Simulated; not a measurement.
# What Te2As (built on the sites of a database entry of BiO2) distorts into, part 2 of 3

Which phase does Te2As (built on the sites of a database entry of BiO2) fall into along its unstable mode, and how much energy does it gain?

DFT LDA, scalar-relativistic, plane waves, PAW.

So far, highest frequency on the path or at a solved wavevector (cm⁻¹): step 2 (the dispersion) 108. Also lowest frequency on the path (cm⁻¹): step 2 -72.5.

The structure was built from a prototype and need not be the compound's stable phase.

### Step 6. Relaxation from the frozen mode

Starting from the lowest point found, all atoms and the cell are let go, so that strain and other modes of the same symmetry can join in.

File input.yaml:

```yaml
crystal:
  lattice:
    - [0.0, -3.4682328996, -3.4682328996]
    - [0.0, 3.4682328996, -3.4682328996]
    - [6.9364657992, 0.0, 0.0]
  atoms:
    - { symbol: As, position: [0.599759082, 0.5707983861, 0.5] }
    - { symbol: As, position: [-0.099759082, -0.0707983861, 0.0] }
    - { symbol: Te, position: [0.0169937408, 0.4879396502, 0.25] }
    - { symbol: Te, position: [0.4830062592, 0.0120603498, 0.75] }
    - { symbol: Te, position: [0.0169937408, 0.4879396502, 0.75] }
    - { symbol: Te, position: [0.4830062592, 0.0120603498, 0.25] }
kpoints:
  mp_grid: { grid: [6, 6, 4] }
hamiltonian:
  xc: lda
scf:
  occupations: { method: methfessel_paxton, width: 0.15 }
output:
  forces: true
  stress: true
  eigenvalues: true
relax:
  adjacent_minimum: "off"
  f_tol: 0.002
  max_steps: 120
  cell: { stress_tol: 0.03 }
```

Launch:

```console
$ dft run input.yaml --threads 8 --pin off --max-ram 14336MiB --backend cpu --events-out ev --progress --plain --runs-dir out
```

Numbers of over 12 decimals in the logs are rounded to 6 here.

Output:

```text
[...]
Crystal: 6 atoms, lattice volume = 166.872 Å³
Basis set: ecut = 420 eV, 3299 PW (Γ)
Bands: 57, of which v1, the nominal top of the filled ones, is band 47 counted from 1 (46 counted from 0)
Symmetry: 4 space group operations
[...]
k-points: 60 of 144
[...]
SCF iter   1: F=—  HF=-36854.318535 eV  |F-HF|=—  |Δ(HF+E_count)|=         —  Δρ=4.94e-3  dr2=3.00e-2  ethr=1.77e-3  ⟨swp⟩=8.4  Hψ=13988  notcnv=0
[...]
SCF iter   7: F=-36854.303392 eV  HF=-36854.303392 eV  |F-HF|=1.72e-9  |Δ(HF+E_count)|=   1.58e-8  S|Δr|=    0.00e0  Δρ=1.09e-6  dr2=2.53e-9  ethr=5.07e-11  ⟨swp⟩=1.8  Hψ=11074  notcnv=0
SCF 1 converged in 7 iterations: F = -36854.303392 eV  dr2 = 2.53e-9
[...]
relax step   1: F+E_penalty+E_count = -36854.30339244 eV  Δ(F+E_penalty+E_count) = +0.000e0 eV  max|allowed force component| = 1.625e-1 eV/Å  Δτ_max = 0.0000 Å  P = +1.880 GPa  Ω = 166.872 Å³  (7 SCF iters, dr2 threshold 1.00e-7 eV, accepted)
Crystal: 6 atoms, lattice volume = 174.699 Å³
Basis set: ecut = 420 eV, 3439 PW (Γ)
[...]
iter 1 solved again at ethr=1.19e-5 eV; its pass at ethr=3.10e-3 eV (dr2=1.12e-2 eV) is discarded
[...]
SCF iter   5: F=-36854.390698 eV  HF=-36854.390698 eV  |F-HF|=2.37e-7  |Δ(HF+E_count)|=   1.70e-6  S|Δr|=    0.00e0  Δρ=1.35e-5  dr2=3.26e-7  ethr=6.38e-10  ⟨swp⟩=6.2  Hψ=16602  notcnv=0
SCF 2 converged in 5 iterations: F = -36854.390698 eV  dr2 = 3.26e-7
relax step   2: F+E_penalty+E_count = -36854.39069784 eV  Δ(F+E_penalty+E_count) = -8.731e-2 eV  max|allowed force component| = 1.759e-1 eV/Å  Δτ_max = 0.0527 Å  P = -1.192 GPa  Ω = 174.699 Å³  energy of the carried Pulay correction = -1.906e-3 eV  (5 SCF iters, dr2 threshold 6.00e-7 eV, accepted)
Crystal: 6 atoms, lattice volume = 172.926 Å³
Basis set: ecut = 420 eV, 3389 PW (Γ)
[...]
SCF iter   5: F=-36854.480330 eV  HF=-36854.480330 eV  |F-HF|=6.52e-8  |Δ(HF+E_count)|=   1.05e-6  S|Δr|=    0.00e0  Δρ=9.96e-6  dr2=1.79e-7  ethr=6.38e-10  ⟨swp⟩=8.1  Hψ=17316  notcnv=0
SCF 3 converged in 5 iterations: F = -36854.480330 eV  dr2 = 1.79e-7
relax step   3: F+E_penalty+E_count = -36854.48032960 eV  Δ(F+E_penalty+E_count) = -8.963e-2 eV  max|allowed force component| = 2.037e-1 eV/Å  Δτ_max = 0.0426 Å  P = -0.731 GPa  Ω = 172.926 Å³  energy of the carried Pulay correction = -1.482e-3 eV  (5 SCF iters, dr2 threshold 6.00e-7 eV, accepted)
[... from here on, the SCF cycles and remarks between the steps are left out ...]
relax step   4: F+E_penalty+E_count = -36854.58129389 eV  Δ(F+E_penalty+E_count) = -1.010e-1 eV  max|allowed force component| = 2.475e-1 eV/Å  Δτ_max = 0.0655 Å  P = -0.676 GPa  Ω = 173.284 Å³  energy of the carried Pulay correction = -1.568e-3 eV  (5 SCF iters, dr2 threshold 6.00e-7 eV, accepted)
relax step   5: F+E_penalty+E_count = -36854.71211210 eV  Δ(F+E_penalty+E_count) = -1.308e-1 eV  max|allowed force component| = 2.731e-1 eV/Å  Δτ_max = 0.1226 Å  P = +0.405 GPa  Ω = 172.604 Å³  energy of the carried Pulay correction = -1.405e-3 eV  (6 SCF iters, dr2 threshold 6.00e-7 eV, accepted)
relax step   6: F+E_penalty+E_count = -36854.79330073 eV  Δ(F+E_penalty+E_count) = -8.119e-2 eV  max|allowed force component| = 1.650e-1 eV/Å  Δτ_max = 0.1906 Å  P = -0.436 GPa  Ω = 173.563 Å³  energy of the carried Pulay correction = -1.635e-3 eV  (6 SCF iters, dr2 threshold 6.00e-7 eV, accepted)
relax step   7: F+E_penalty+E_count = -36854.77399667 eV  Δ(F+E_penalty+E_count) = +1.930e-2 eV  max|allowed force component| = 1.855e-1 eV/Å  Δτ_max = 0.1952 Å  P = +0.073 GPa  Ω = 172.714 Å³  energy of the carried Pulay correction = -1.431e-3 eV  (6 SCF iters, dr2 threshold 6.00e-7 eV, rejected (line search))
relax step   8: F+E_penalty+E_count = -36854.82112777 eV  Δ(F+E_penalty+E_count) = -2.783e-2 eV  max|allowed force component| = 1.198e-1 eV/Å  Δτ_max = 0.0790 Å  P = +0.094 GPa  Ω = 173.547 Å³  energy of the carried Pulay correction = -1.631e-3 eV  (9 SCF iters, accepted)
relax step   9: F+E_penalty+E_count = -36854.85540886 eV  Δ(F+E_penalty+E_count) = -3.428e-2 eV  max|allowed force component| = 6.578e-2 eV/Å  Δτ_max = 0.0234 Å  P = +0.106 GPa  Ω = 172.501 Å³  energy of the carried Pulay correction = -1.380e-3 eV  (5 SCF iters, dr2 threshold 6.00e-7 eV, accepted)
relax step  10: F+E_penalty+E_count = -36854.88925094 eV  Δ(F+E_penalty+E_count) = -3.384e-2 eV  max|allowed force component| = 5.188e-2 eV/Å  Δτ_max = 0.0143 Å  P = +0.017 GPa  Ω = 171.934 Å³  energy of the carried Pulay correction = -1.243e-3 eV  (6 SCF iters, dr2 threshold 6.00e-7 eV, accepted)
relax step  11: F+E_penalty+E_count = -36854.91356787 eV  Δ(F+E_penalty+E_count) = -2.432e-2 eV  max|allowed force component| = 5.129e-2 eV/Å  Δτ_max = 0.0718 Å  P = +0.033 GPa  Ω = 171.182 Å³  energy of the carried Pulay correction = -1.060e-3 eV  (5 SCF iters, dr2 threshold 6.00e-7 eV, accepted)
relax step  12: F+E_penalty+E_count = -36854.91715186 eV  Δ(F+E_penalty+E_count) = -3.584e-3 eV  max|allowed force component| = 8.029e-2 eV/Å  Δτ_max = 0.0311 Å  P = +0.179 GPa  Ω = 170.567 Å³  energy of the carried Pulay correction = -9.109e-4 eV  (5 SCF iters, dr2 threshold 4.92e-7 eV, accepted)
relax step  13: F+E_penalty+E_count = -36854.89687774 eV  Δ(F+E_penalty+E_count) = +2.027e-2 eV  max|allowed force component| = 8.911e-2 eV/Å  Δτ_max = 0.0486 Å  P = +0.059 GPa  Ω = 170.582 Å³  energy of the carried Pulay correction = -9.146e-4 eV  (5 SCF iters, dr2 threshold 4.03e-7 eV, rejected (line search))
relax step  14: F+E_penalty+E_count = -36854.91197578 eV  Δ(F+E_penalty+E_count) = +5.176e-3 eV  max|allowed force component| = 1.176e-1 eV/Å  Δτ_max = 0.0478 Å  P = +0.243 GPa  Ω = 172.239 Å³  energy of the carried Pulay correction = -1.317e-3 eV  (9 SCF iters, rejected (line search))
relax step  15: F+E_penalty+E_count = -36854.92126475 eV  Δ(F+E_penalty+E_count) = -4.113e-3 eV  max|allowed force component| = 2.871e-2 eV/Å  Δτ_max = 0.0189 Å  P = -0.167 GPa  Ω = 171.518 Å³  energy of the carried Pulay correction = -1.142e-3 eV  (9 SCF iters, accepted)
relax step  16: F+E_penalty+E_count = -36854.92200427 eV  Δ(F+E_penalty+E_count) = -7.395e-4 eV  max|allowed force component| = 3.911e-3 eV/Å  Δτ_max = 0.0035 Å  P = +0.016 GPa  Ω = 171.253 Å³  energy of the carried Pulay correction = -1.078e-3 eV  (4 SCF iters, dr2 threshold 1.94e-7 eV, accepted)
relax step  17: F+E_penalty+E_count = -36854.92200248 eV  Δ(F+E_penalty+E_count) = +1.785e-6 eV  max|allowed force component| = 1.744e-3 eV/Å  Δτ_max = 0.0006 Å  P = +0.000 GPa  Ω = 171.333 Å³  energy of the carried Pulay correction = -1.097e-3 eV  (4 SCF iters, dr2 threshold 5.26e-9 eV, accepted)
relax step  18: F+E_penalty+E_count = -36854.93617642 eV  Δ(F+E_penalty+E_count) = -1.417e-2 eV  max|allowed force component| = 1.953e-3 eV/Å  Δτ_max = 0.0000 Å  P = +0.153 GPa  Ω = 171.333 Å³  stress off target by 3.66e-1 GPa  SCF on the basis re-selected at this cell (its energy is not comparable with the rows above)  (7 SCF iters)
relax step  19: F+E_penalty+E_count = -36854.93780267 eV  Δ(F+E_penalty+E_count) = -1.626e-3 eV  max|allowed force component| = 8.093e-3 eV/Å  Δτ_max = 0.0042 Å  P = +0.025 GPa  Ω = 171.869 Å³  energy of the carried Pulay correction = -1.248e-4 eV  (4 SCF iters, dr2 threshold 3.35e-7 eV, accepted)
relax step  20: F+E_penalty+E_count = -36854.93793871 eV  Δ(F+E_penalty+E_count) = -1.360e-4 eV  max|allowed force component| = 5.893e-3 eV/Å  Δτ_max = 0.0044 Å  P = -0.007 GPa  Ω = 172.034 Å³  energy of the carried Pulay correction = -1.634e-4 eV  (5 SCF iters, dr2 threshold 1.51e-8 eV, accepted)
relax step  21: F+E_penalty+E_count = -36854.93795741 eV  Δ(F+E_penalty+E_count) = -1.869e-5 eV  max|allowed force component| = 3.382e-3 eV/Å  Δτ_max = 0.0031 Å  P = -0.005 GPa  Ω = 172.056 Å³  energy of the carried Pulay correction = -1.686e-4 eV  (5 SCF iters, dr2 threshold 2.17e-9 eV, accepted)
relax step  22: F+E_penalty+E_count = -36854.93796815 eV  Δ(F+E_penalty+E_count) = -1.074e-5 eV  max|allowed force component| = 1.001e-3 eV/Å  Δτ_max = 0.0009 Å  P = +0.000 GPa  Ω = 172.031 Å³  energy of the carried Pulay correction = -1.627e-4 eV  (5 SCF iters, dr2 threshold 7.15e-10 eV, accepted)
[...]
SCF iter   6: F=-36854.938125 eV  HF=-36854.938125 eV  |F-HF|=2.18e-11  |Δ(HF+E_count)|=  3.64e-11  S|Δr|=    0.00e0  Δρ=1.49e-8  dr2=5.12e-13  ethr=1.00e-12  ⟨swp⟩=8.0  Hψ=16007  notcnv=0
SCF 23 converged in 6 iterations: F = -36854.938125 eV  dr2 = 5.12e-13
relax step  23: F+E_penalty+E_count = -36854.93812538 eV  Δ(F+E_penalty+E_count) = -1.572e-4 eV  max|allowed force component| = 1.010e-3 eV/Å  Δτ_max = 0.0000 Å  P = -0.000 GPa  Ω = 172.031 Å³  stress off target by 3.87e-3 GPa  SCF on the basis re-selected at this cell (its energy is not comparable with the rows above)  (6 SCF iters)
[...]
SCF converged after 6 iterations
[...]
Free energy (F): -36854.938125 eV
[...]
Internal energy: -36854.940457 eV  (E = F + TS)
E sigma→0 (E₀):  -36854.938708 eV
Entropy (-TS):   0.002331 eV (0.389 meV/atom)
Fermi energy:    9.420651 eV
[...]
--- Forces (eV/Å), atoms counted from 1 ---
  atom   1  As     0.00000000    -0.00026080    -0.00005488
  atom   2  As     0.00000000     0.00026080     0.00005488
  atom   3  Te     0.00100957     0.00026985    -0.00037006
  atom   4  Te     0.00100957    -0.00026985     0.00037006
  atom   5  Te    -0.00100957     0.00026985    -0.00037006
  atom   6  Te    -0.00100957    -0.00026985     0.00037006
  max |Σ_I F_I| component: 0.00e0 eV/Å
--- Stress (GPa, compression-positive) ---
        0.003871       0.000000       0.000000
        0.000000      -0.002349      -0.001297
        0.000000      -0.001297      -0.001863
  P = ⅓ Tr σ = -0.0001 GPa (-0.001 kbar)
--- Band table (eV; the first three rows and the last of 60) ---
  k-point 0: bands = [... 43 lower, 6.8585, 8.0525, 8.5815, 9.8459, 10.1543, 11.1199, 11.2184, 11.3598, ... 6 higher]
  k-point 1: bands = [... 43 lower, 7.4227, 8.0088, 8.4626, 9.3754, 10.0552, 10.6904, 10.9958, 11.6068, ... 6 higher]
  k-point 2: bands = [... 43 lower, 7.2559, 8.3485, 8.3485, 9.5409, 9.5409, 10.4397, 10.4397, 11.9454, ... 6 higher]
  k-point 59: bands = [... 43 lower, 7.3855, 8.6977, 8.6977, 9.7591, 9.7591, 10.8977, 10.8977, 12.3279, ... 6 higher]
--- Relaxed structure (21 steps of the walk, 18 accepted, 2 SCFs on fresh bases) ---
  F+E_penalty+E_count = -36854.93812538 eV   max|allowed force component| = 1.010e-3 eV/Å   (the final SCF, on the basis selected at the relaxed cell)
  cell:  # Å, volume = 172.0306 Å³
    - [0.0, -4.289398, -3.505033]
    - [0.0, 3.330055, -2.545690]
    - [7.614862, 0.0, 0.0]
  atoms:
    - { symbol: As, position: [0.666609, 0.642227, 0.5] }
    - { symbol: As, position: [-0.166609, -0.142227, 1.6411992995641607e-19] }
    - { symbol: Te, position: [0.013878, 0.489791, 0.244303] }
    - { symbol: Te, position: [0.486122, 0.010209, 0.744303] }
    - { symbol: Te, position: [0.013878, 0.489791, 0.755697] }
    - { symbol: Te, position: [0.486122, 0.010209, 0.255697] }
```

Wall time 2 min (8 threads of Arm Neoverse V1, shared host); peak memory 0.9 GiB; 16 min of CPU time.

Step by step (22 of 23):

```
step  energy less that of the first step (eV)  largest force component (eV/Å)  pressure (GPa)  volume (Å³)
   1                                   0.0000                          0.1625            1.88       166.87
   2                                  -0.0873                          0.1759           -1.19       174.70
   3                                  -0.1769                          0.2037           -0.73       172.93
   4                                  -0.2779                          0.2475           -0.68       173.28
   5                                  -0.4087                          0.2731            0.41       172.60
   6                                  -0.4899                          0.1650           -0.44       173.56
   7                                  -0.4706                          0.1855            0.07       172.71
   8                                  -0.5177                          0.1198            0.09       173.55
   9                                  -0.5520                          0.0658            0.11       172.50
  10                                  -0.5859                          0.0519            0.02       171.93
  11                                  -0.6102                          0.0513            0.03       171.18
  13                                  -0.5935                          0.0891            0.06       170.58
  14                                  -0.6086                          0.1176            0.24       172.24
  15                                  -0.6179                          0.0287           -0.17       171.52
  16                                  -0.6186                          0.0039            0.02       171.25
  17                                  -0.6186                          0.0017            0.00       171.33
 18*                                  -0.6328                          0.0020            0.15       171.33
  19                                  -0.6344                          0.0081            0.02       171.87
  20                                  -0.6345                          0.0059           -0.01       172.03
  21                                  -0.6346                          0.0034           -0.01       172.06
  22                                  -0.6346                          0.0010            0.00       172.03
 23*                                  -0.6347                          0.0010            0.00       172.03
```

Relaxation steps marked * repeat the geometry before them on a plane-wave basis chosen anew for their cell, so energy and pressure can jump there. Other such steps can lie between the rows shown. Relaxation steps 7, 13, 14 were tried and not accepted.

Forces are held to the 4 operations that the run works with; a distortion that breaks them can't arise in this run.

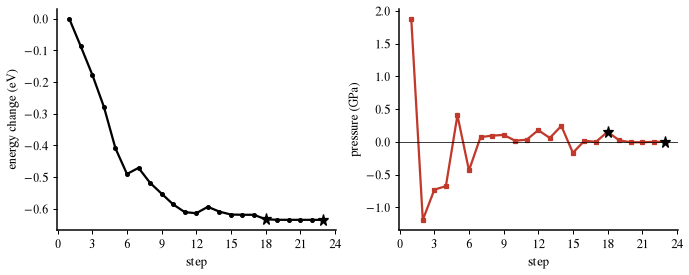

Energy and pressure along the relaxation. Stars mark steps on a basis chosen anew.

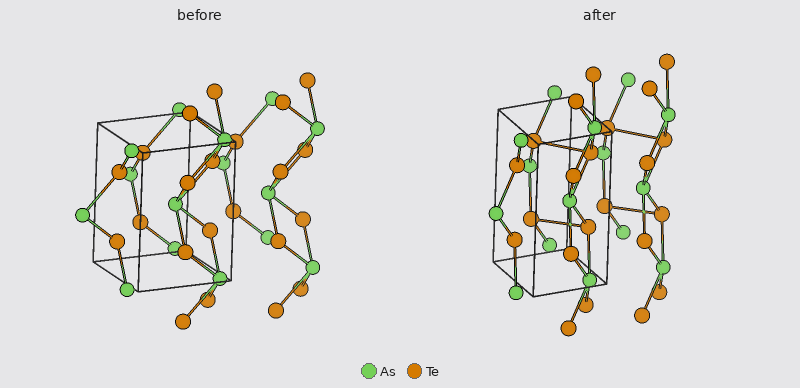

The structure before and after the relaxation, drawn at the same scale.

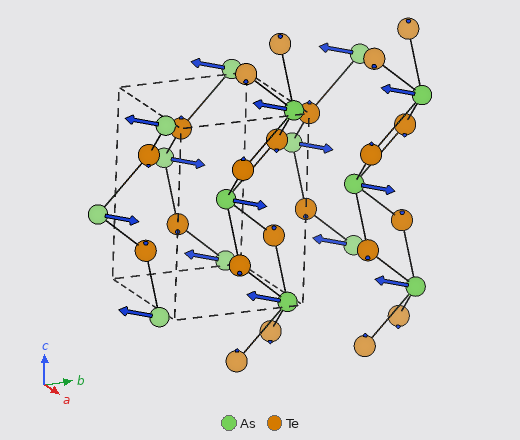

Displacements in the relaxation, exaggerated, measured against the changing cell; the longest in the cell stands for 0.42 Å. 1×2×1 cells are drawn. Some periodic images of atoms are drawn too.

| cell as run | before | after | change |
| --- | --- | --- | --- |
| a (Å) | 4.905 | 5.539 | +12.9 % |
| b (Å) | 4.905 | 4.192 | -14.5 % |
| c (Å) | 6.936 | 7.615 | +9.8 % |
| γ (°) | 90.00 | 103.35 | +14.8 % |
| volume (Å³/atom) | 27.81 | 28.67 | +3.1 % |

The atoms that moved most (Å, as changes of fractional coordinates times the final cell):

```
atom      dx      dy      dz  length
 As2   0.000   0.049   0.416   0.419
 As1   0.000  -0.049  -0.416   0.419
 Te5   0.043   0.020   0.006   0.048
 Te4  -0.043  -0.020  -0.006   0.048
 Te3  -0.043   0.020   0.006   0.048
 Te6   0.043  -0.020  -0.006   0.048
```

Final coordinates:

```xyz
6
Lattice="0.0000 -4.2894 -3.5050 0.0000 3.3301 -2.5457 7.6149 0.0000 0.0000" Properties=species:S:1:pos:R:3 pbc="T T T"
As    3.8074   -0.7207   -3.9714
As    0.0000    0.2410    0.9460
Te    1.8603    1.5715   -1.2955
Te    5.6678   -2.0512   -1.7299
Te    5.7545    1.5715   -1.2955
Te    1.9471   -2.0512   -1.7299
```

Numbers from this step:

- pressure: -1.14e-4 GPa
- volume per atom: 28.67 Å³

The distorted start has space group P2_1/m; the relaxation ends in P2_1/m.

### Step 7. The new phase in its own primitive cell

The relaxed structure is symmetrised, reduced to its primitive cell and relaxed tightly, as its phonons need.

File input.yaml:

```yaml
crystal:
  lattice:
    - [4.1916350296, 0.0, 0.0]
    - [0.0, 7.6148623446, 0.0]
    - [-1.2790252564, 0.0, 5.3896465398]
  atoms:
    - { symbol: As, position: [0.1077726135, 0.25, 0.0833914178] }
    - { symbol: As, position: [0.8922273865, 0.75, 0.9166085822] }
    - { symbol: Te, position: [0.260209374, 0.9943032937, 0.736121978] }
    - { symbol: Te, position: [0.739790626, 0.4943032937, 0.263878022] }
    - { symbol: Te, position: [0.260209374, 0.5056967063, 0.736121978] }
    - { symbol: Te, position: [0.739790626, 0.0056967063, 0.263878022] }
kpoints:
  mp_grid: { grid: [8, 4, 6] }
hamiltonian:
  xc: lda
scf:
  occupations: { method: methfessel_paxton, width: 0.15 }
output:
  forces: true
  stress: true
  eigenvalues: true
relax:
  adjacent_minimum: "off"
  f_tol: 0.001
  max_steps: 60
  cell: { stress_tol: 0.01 }
```

Output:

```text
[...]
Crystal: 6 atoms, lattice volume = 172.031 Å³
Basis set: ecut = 420 eV, 3351 PW (Γ)
Bands: 57, of which v1, the nominal top of the filled ones, is band 47 counted from 1 (46 counted from 0)
Symmetry: 4 space group operations
[...]
k-points: 78 of 192
[...]
cell:  # Å, volume = 172.4139 Å³
    - [4.087219, 0, -0.039809]
    - [0, 7.650165, 0]
    - [-1.298350, 0, 5.526734]
  atoms:
    - { symbol: As, position: [0.120453, 0.250000, 0.095726] }
    - { symbol: As, position: [0.879547, 0.75, 0.904274] }
    - { symbol: Te, position: [0.260168, 0.996744, 0.739542] }
    - { symbol: Te, position: [0.739832, 0.496744, 0.260458] }
    - { symbol: Te, position: [0.260168, 0.503256, 0.739542] }
    - { symbol: Te, position: [0.739832, 0.00325572, 0.260458] }
[key lines of the parts left out:]
SCF converged after 6 iterations
Free energy (F): -36854.936537 eV
Fermi energy:    9.430649 eV
P = ⅓ Tr σ = -0.0016 GPa (-0.016 kbar)
```

Run time: 74 s. Hardware: 8 threads; peak memory 0.99 GiB; 9.6 min of CPU time.

Step by step:

| step | energy less that of the first step (eV) | largest force component (eV/Å) | pressure (GPa) | volume (Å³) |
| --- | --- | --- | --- | --- |
| 1 | 0.0000 | 0.0333 | 0.03 | 172.03 |
| 2 | -0.0029 | 0.0394 | -0.07 | 171.83 |
| 3 | -0.0045 | 0.0188 | 0.02 | 171.93 |
| 4 | -0.0057 | 0.0169 | 0.03 | 172.17 |
| 5 | -0.0068 | 0.0135 | 0.04 | 172.30 |
| 6 | -0.0074 | 0.0207 | 0.08 | 171.87 |
| 7 | -0.0077 | 0.0068 | -0.01 | 172.45 |
| 8 | -0.0077 | 0.0035 | 0.01 | 172.40 |
| 9 | -0.0077 | 0.0053 | -0.03 | 172.43 |
| 10 | -0.0078 | 0.0041 | 0.02 | 172.38 |
| 11 | -0.0078 | 0.0002 | 0.00 | 172.41 |
| 12* | -0.0079 | 0.0002 | 0.00 | 172.41 |

Relaxation steps marked * repeat the geometry before them on a plane-wave basis chosen anew for their cell, so energy and pressure can jump there.

Forces are held to the 4 operations that the run works with; a distortion that breaks them can't arise in this run.

```csv
cell as run,before,after,change
a (Å),4.192,4.087,-2.5 %
b (Å),7.615,7.650,+0.5 %
c (Å),5.539,5.677,+2.5 %
β (°),103.35,103.78,+0.4 %
volume (Å³/atom),28.67,28.74,+0.2 %
```

The atoms that moved most (Å, as changes of fractional coordinates times the final cell):

```
atom      dx      dy      dz  length
 As1   0.036   0.000   0.068   0.077
 As2  -0.036   0.000  -0.068   0.077
 Te3  -0.005   0.019   0.019   0.027
 Te6   0.005  -0.019  -0.019   0.027
 Te5  -0.005  -0.019   0.019   0.027
 Te4   0.005   0.019  -0.019   0.027
```

The relaxed structure:

```xyz
6
Lattice="4.0872 0.0000 -0.0398 0.0000 7.6502 0.0000 -1.2984 0.0000 5.5267" Properties=species:S:1:pos:R:3 pbc="T T T"
As    0.3680    1.9125    0.5243
As    2.4208    5.7376    4.9627
Te    0.1032    7.6253    4.0769
Te    2.6857    3.8002    1.4100
Te    0.1032    3.8500    4.0769
Te    2.6857    0.0249    1.4100
```

This step gave:

| Item | Value |
| --- | --- |
| pressure | -0.001589 GPa |
| volume per atom | 28.74 Å³ |

The largest force component left is 0.20 meV/Å and the pressure is -0.002 GPa, within the tolerances set. The cell now holds 28.74 Å³/atom.

[end of part 2 of 3]

[Logs are printed without paths, hosts, clocks, repeated set-up lines and the standing remarks that a program may print on its own settings, such as how far it seeks lower states.]

[Hosts, paths, dates, database ids (printed as entryN), source tags and the programs' standing remarks are cut or masked in the printed files.]
